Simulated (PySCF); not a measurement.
# Spin–spin coupling calculation, with input and output: C$_{5}$H$_{13}$AlO

- system: C$_{5}$H$_{13}$AlO, SMILES C=[C](C)[AlH2-][O+](C)C
- method: PBE0/cc-pVDZ indirect spin-spin coupling, non-relativistic, gas phase (PySCF 2.14.0)

The geometry comes from this level: GFN2-xTB. Figures and captions count atoms from 1; the log counts them from 0 in places.

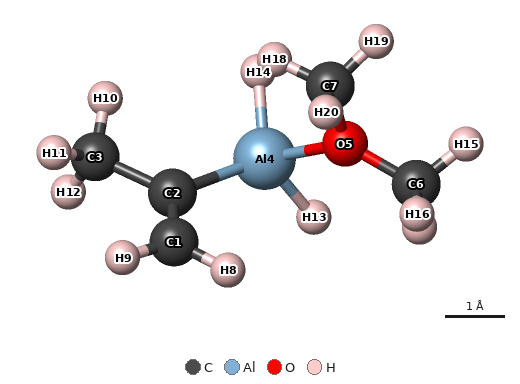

Fig. 1: The input geometry (ball-and-stick view, seen at a tilt; atoms are numbered from 1 in the order of the input). Sticks mark near contacts.

### The input
```
{"job": {"kind": "j", "xc": "PBE0", "basis": "cc-pVDZ"}, "charge": 0, "multiplicity": 1}
C      1.257245     0.487879    -1.848883
C      1.549832     0.150962    -0.591105
C      2.817715     0.690887     0.030606
Al     0.443138    -1.004664     0.635434
O     -1.337489    -0.439964     0.273735
C     -2.415354    -1.141613    -0.302629
C     -1.616266     0.911767     0.555845
H      0.370354     0.108821    -2.340800
H      1.885032     1.130429    -2.458401
H      2.668809     0.833244     1.103825
H      3.138070     1.632432    -0.416416
H      3.620659    -0.037487    -0.090034
H      0.147665    -2.518099     0.334738
H      0.517656    -0.571210     2.147464
H     -3.270712    -1.165846     0.379001
H     -2.715561    -0.682909    -1.249198
H     -2.057832    -2.154512    -0.480864
H     -0.709132     1.322710     1.000001
H     -2.444789     0.997368     1.264500
H     -1.854189     1.460484    -0.359552
```

The first line tells a small driver script what to run in PySCF; the rest is the geometry in Å.

Run on 1 CPU thread, shared host.

Run as:
```bash
OMP_NUM_THREADS=1 python <driver script> task.json out
```

### Output
```
coarse grid: 16200 points
cycle   1  E = -515.4491381282  dE =  5.426e-01  |g| = 4.988e-01  |ddm| = 7.832e+00
cycle   2  E = -515.4282331937  dE =  2.090e-02  |g| = 6.031e-01  |ddm| = 1.930e+00
cycle   3  E = -515.5112290446  dE = -8.300e-02  |g| = 8.638e-02  |ddm| = 9.773e-01
cycle   4  E = -515.5124993376  dE = -1.270e-03  |g| = 3.776e-02  |ddm| = 1.538e-01
cycle   5  E = -515.5128444532  dE = -3.451e-04  |g| = 1.004e-02  |ddm| = 6.915e-02
cycle   6  E = -515.5128676221  dE = -2.317e-05  |g| = 4.225e-03  |ddm| = 1.904e-02
cycle   7  E = -515.5128719699  dE = -4.348e-06  |g| = 4.817e-04  |ddm| = 6.578e-03
final grid: 148976 points
cycle   8  E = -515.5238978139  dE = -2.747e-05  |g| = 1.102e-02  |ddm| = 6.338e-02
cycle   9  E = -515.5238839147  dE =  1.390e-05  |g| = 1.389e-02  |ddm| = 3.847e-02
cycle  10  E = -515.5239259064  dE = -4.199e-05  |g| = 1.611e-03  |ddm| = 2.053e-02
cycle  11  E = -515.5239264908  dE = -5.844e-07  |g| = 2.015e-04  |ddm| = 2.521e-03
cycle  12  E = -515.5239264987  dE = -7.913e-09  |g| = 1.145e-04  |ddm| = 5.759e-04
cycle  13  E = -515.5239265020  dE = -3.305e-09  |g| = 3.156e-05  |ddm| = 1.927e-04
cycle  14  E = -515.5239265023  dE = -2.410e-10  |g| = 5.401e-06  |ddm| = 5.922e-05
```

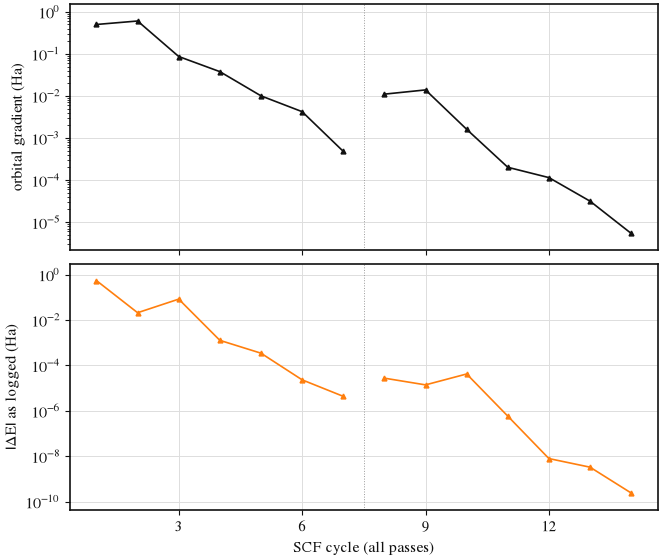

Fig. 2: Convergence of the self-consistent field: orbital gradient and size of the energy change against the SCF cycle. The dotted line marks the change from a coarse to the final integration grid. The first 7 cycles use a coarse grid, the final grid takes over at cycle 8, and the field converges after 14 cycles in all.

```
converged SCF energy = -515.5239265023

Indirect spin-spin couplings (Hz)
  i      j    bonds     total        FC       PSO       DSO        SD
  0 C    1 C    1     72.399    81.230    -9.009     0.178         -
  0 C    2 C    2     -4.893    -4.566    -0.294    -0.033         -
  0 C    3 Al   2      2.318     1.899     0.439    -0.019         -
  0 C    4 O    3     -0.031    -0.053     0.039    -0.016         -
  0 C    6 C    4      0.243     0.230     0.001     0.012         -
  0 C    7 H    1    151.844   150.853     0.255     0.736         -
  0 C    8 H    1    150.486   149.717     0.068     0.701         -
  0 C    9 H    3      9.246     9.498     0.202    -0.454         -
  0 C   10 H    3      8.556     8.833    -0.295     0.019         -
  0 C   11 H    3      7.837     8.085     0.004    -0.252         -
  0 C   12 H    3      0.604     0.750    -0.008    -0.138         -
  0 C   13 H    3      1.823     2.003     0.130    -0.311         -
  1 C    2 C    1     41.688    42.482    -1.001     0.207         -
  1 C    3 Al   1    117.959   118.702    -0.893     0.149         -
  1 C    4 O    2     -1.953    -1.974     0.049    -0.028         -
  1 C    5 C    3      0.269     0.298     0.003    -0.031         -
  1 C    6 C    3      0.252     0.234    -0.015     0.033         -
  1 C    7 H    2      0.498     2.367    -1.505    -0.365         -
  1 C    8 H    2     -6.188    -4.132    -1.598    -0.458         -
  1 C    9 H    2     -3.628    -3.405    -0.184    -0.039         -
  1 C   10 H    2     -4.130    -3.929    -0.043    -0.158         -
  1 C   11 H    2     -7.514    -7.616     0.167    -0.065         -
  1 C   12 H    2      6.852     7.093    -0.106    -0.135         -
  1 C   13 H    2      8.257     8.445    -0.141    -0.048         -
  1 C   14 H    4      0.280     0.396     0.132    -0.248         -
  1 C   15 H    4     -0.162    -0.099    -0.015    -0.048         -
  1 C   17 H    4      0.245     0.012    -0.165     0.399         -
  1 C   18 H    4     -0.186    -0.127     0.155    -0.213         -
  2 C    3 Al   2      8.381     8.308     0.063     0.010         -
  2 C    4 O    3     -0.867    -0.896     0.013     0.016         -
  2 C    7 H    3     11.482    11.729     0.223    -0.470         -
  2 C    8 H    3      9.362     9.456    -0.099     0.005         -
  2 C    9 H    1    131.955   130.339     0.912     0.704         -
  2 C   10 H    1    130.958   129.424     0.838     0.695         -
  2 C   11 H    1    129.877   128.247     0.941     0.689         -
  2 C   12 H    3      0.900     1.065     0.056    -0.221         -
  2 C   13 H    3      0.594     0.568    -0.021     0.047         -
  3 Al   5 C    2      0.510     0.870    -0.310    -0.049         -
  3 Al   6 C    2      0.562     0.714    -0.135    -0.017         -
  3 Al   7 H    3      7.099     7.001     0.050     0.048         -
  3 Al   8 H    3     14.003    14.007     0.330    -0.334         -
  3 Al   9 H    3      4.324     4.280    -0.136     0.179         -
  3 Al  10 H    3      9.092     9.146     0.233    -0.287         -
  3 Al  11 H    3      1.698     1.693     0.056    -0.051         -
  3 Al  12 H    1    200.758   201.923    -1.567     0.402         -
  3 Al  13 H    1    204.403   205.666    -1.672     0.409         -
  3 Al  14 H    3      0.578     0.771     0.123    -0.316         -
  3 Al  15 H    3      0.379     0.567     0.109    -0.297         -
  3 Al  16 H    3      0.948     0.938    -0.079     0.089         -
  3 Al  17 H    3      1.050     0.976    -0.207     0.281         -
  3 Al  18 H    3      0.488     0.631     0.163    -0.306         -
  3 Al  19 H    3      0.389     0.522     0.140    -0.274         -
  4 O    5 C    1      2.748     4.017    -1.123    -0.146         -
  4 O    6 C    1      3.463     4.820    -1.208    -0.149         -
  4 O    7 H    4      0.219     0.240     0.143    -0.164         -
  4 O    8 H    4      0.438     0.390    -0.046     0.094         -
  4 O    9 H    4     -0.348    -0.376    -0.001     0.029         -
  4 O   10 H    4     -0.481    -0.518    -0.046     0.083         -
  4 O   11 H    4      0.226     0.155    -0.038     0.109         -
  4 O   12 H    2     -8.254    -8.265     0.111    -0.101         -
  4 O   13 H    2     -5.733    -5.766     0.099    -0.066         -
  4 O   14 H    2     -2.466    -1.990    -0.545     0.069         -
  4 O   15 H    2     -2.242    -1.758    -0.549     0.065         -
  4 O   16 H    2     -5.698    -5.018    -0.670    -0.009         -
  4 O   17 H    2     -6.812    -6.082    -0.703    -0.027         -
  4 O   18 H    2     -2.290    -1.767    -0.589     0.067         -
  4 O   19 H    2     -2.158    -1.632    -0.585     0.059         -
  5 C    6 C    2     -1.593    -1.309    -0.245    -0.039         -
  5 C   12 H    3      2.311     2.239    -0.040     0.112         -
  5 C   13 H    3      1.069     1.236     0.128    -0.294         -
  5 C   14 H    1    141.533   140.772    -0.046     0.808         -
  5 C   15 H    1    140.812   140.040    -0.046     0.818         -
  5 C   16 H    1    138.171   137.465    -0.100     0.806         -
  5 C   17 H    3      7.415     7.621     0.397    -0.603         -
  5 C   18 H    3      1.553     1.556     0.049    -0.052         -
  5 C   19 H    3      1.429     1.430     0.048    -0.050         -
  6 C   11 H    5     -0.184    -0.105     0.123    -0.201         -
  6 C   12 H    3      2.546     2.780     0.163    -0.397         -
  6 C   13 H    3      2.236     2.192    -0.037     0.081         -
  6 C   14 H    3      1.452     1.453     0.053    -0.053         -
  6 C   15 H    3      1.597     1.589     0.040    -0.033         -
  6 C   16 H    3      7.426     7.636     0.402    -0.612         -
  6 C   17 H    1    138.782   137.994    -0.111     0.899         -
  6 C   18 H    1    140.191   139.396    -0.049     0.844         -
  6 C   19 H    1    141.428   140.648    -0.080     0.861         -
  7 H    8 H    2      0.542     1.131     2.464    -3.053         -
  7 H    9 H    4     -1.164    -0.584     1.133    -1.713         -
  7 H   10 H    4     -1.727    -1.142     0.992    -1.577         -
  7 H   11 H    4     -4.364    -3.831     1.015    -1.548         -
  7 H   12 H    4     -0.560    -0.472    -0.157     0.070         -
  7 H   13 H    4     -0.250     0.561     0.400    -1.211         -
  7 H   14 H    6     -0.154     0.037     0.464    -0.656         -
  7 H   15 H    6      0.459     0.026    -0.930     1.363         -
  7 H   16 H    6      0.203     0.016    -0.381     0.569         -
  7 H   18 H    6     -0.246    -0.000     0.589    -0.834         -
  7 H   19 H    6      0.454     0.059    -0.766     1.161         -
  8 H    9 H    4     -1.716    -1.237     1.061    -1.540         -
  8 H   10 H    4     -0.392    -0.826    -0.913     1.348         -
  8 H   11 H    4     -3.687    -3.542     0.385    -0.530         -
  8 H   12 H    4     -0.956    -0.438     0.569    -1.086         -
  8 H   13 H    4      0.994     1.572     0.616    -1.194         -
  8 H   14 H    6     -0.287     0.040     0.663    -0.990         -
  8 H   16 H    6     -0.250     0.014     0.459    -0.723         -
  8 H   18 H    6     -0.337    -0.019     0.683    -1.000         -
  9 H   10 H    2     -9.945    -9.541     2.129    -2.533         -
  9 H   11 H    2    -14.281   -14.008     2.096    -2.368         -
  9 H   12 H    4     -0.490     0.280     0.150    -0.920         -
  9 H   13 H    4      0.471    -0.214    -0.871     1.556         -
  9 H   14 H    6     -0.298    -0.002     0.400    -0.696         -
  9 H   15 H    6     -0.293    -0.001     0.413    -0.706         -
  9 H   16 H    6     -0.374    -0.000     0.312    -0.686         -
  9 H   17 H    6      0.433     0.001    -0.939     1.371         -
 10 H   11 H    2    -13.464   -13.071     2.133    -2.526         -
 10 H   12 H    4     -0.645    -0.008     0.613    -1.250         -
 10 H   13 H    4     -0.379    -0.134     0.543    -0.787         -
 10 H   14 H    6     -0.262     0.024     0.534    -0.820         -
 10 H   15 H    6     -0.201    -0.003     0.357    -0.555         -
 10 H   16 H    6     -0.297     0.009     0.459    -0.765         -
 10 H   18 H    6     -0.233    -0.013     0.473    -0.693         -
 11 H   12 H    4     -0.700    -0.387     0.063    -0.376         -
 11 H   13 H    4     -0.181    -0.038     0.248    -0.390         -
 11 H   14 H    6     -0.340    -0.014     0.518    -0.843         -
 11 H   15 H    6     -0.267    -0.000     0.427    -0.694         -
 11 H   16 H    6     -0.266    -0.000     0.253    -0.519         -
 11 H   17 H    6     -0.162     0.026     0.337    -0.524         -
 11 H   18 H    6     -0.338    -0.003     0.621    -0.955         -
 11 H   19 H    6     -0.252     0.025     0.551    -0.828         -
 12 H   13 H    2      8.124     9.652     0.014    -1.542         -
 12 H   14 H    4     -0.192    -0.100     0.501    -0.593         -
 12 H   15 H    4     -0.300    -0.132     0.587    -0.754         -
 12 H   16 H    4      0.304    -0.729    -1.236     2.268         -
 12 H   17 H    4     -0.729     0.368     0.392    -1.489         -
 12 H   18 H    4     -0.368     0.202     0.697    -1.268         -
 12 H   19 H    4     -0.217     0.433     0.747    -1.397         -
 13 H   14 H    4     -0.354    -0.090     0.370    -0.635         -
 13 H   15 H    4     -0.221     0.435     0.833    -1.488         -
 13 H   16 H    4     -0.483     0.123     0.287    -0.893         -
 13 H   19 H    4     -0.546    -0.122     0.789    -1.213         -
 14 H   15 H    2     -7.229    -6.731     1.924    -2.423         -
 14 H   16 H    2    -11.065   -10.551     1.931    -2.445         -
 14 H   17 H    4     -0.758    -0.246     1.277    -1.789         -
 14 H   18 H    4      0.508     0.066    -0.859     1.301         -
 14 H   19 H    4      0.456     0.641     0.653    -0.838         -
 15 H   16 H    2    -10.949   -10.444     1.912    -2.416         -
 15 H   17 H    4     -0.759    -0.244     1.277    -1.792         -
 15 H   18 H    4      0.484     0.643     0.600    -0.759         -
 15 H   19 H    4      0.518     0.049    -0.918     1.388         -
 16 H   17 H    4      0.857     1.480     1.471    -2.094         -
 16 H   18 H    4     -0.782    -0.241     1.324    -1.864         -
 16 H   19 H    4     -0.764    -0.237     1.286    -1.812         -
 17 H   18 H    2    -11.023   -10.604     1.812    -2.230         -
 17 H   19 H    2    -11.163   -10.784     1.752    -2.132         -
 18 H   19 H    2     -6.961    -6.485     1.891    -2.367         -
```

### Summary

| quantity | value |
| --- | --- |
| outcome | converged |
| total energy | −515.523927 hartree |
| HOMO | −6.61 eV |
| LUMO | 0.27 eV |
| dipole moment | 4.82 D |
| wall time | 48 s |
| peak memory | 0.83 GiB |

Settings chosen away from the usual ones: PBE0/cc-pVDZ.

Hardware used: one thread of Intel Xeon Platinum 8259CL. The machine was shared with other jobs.
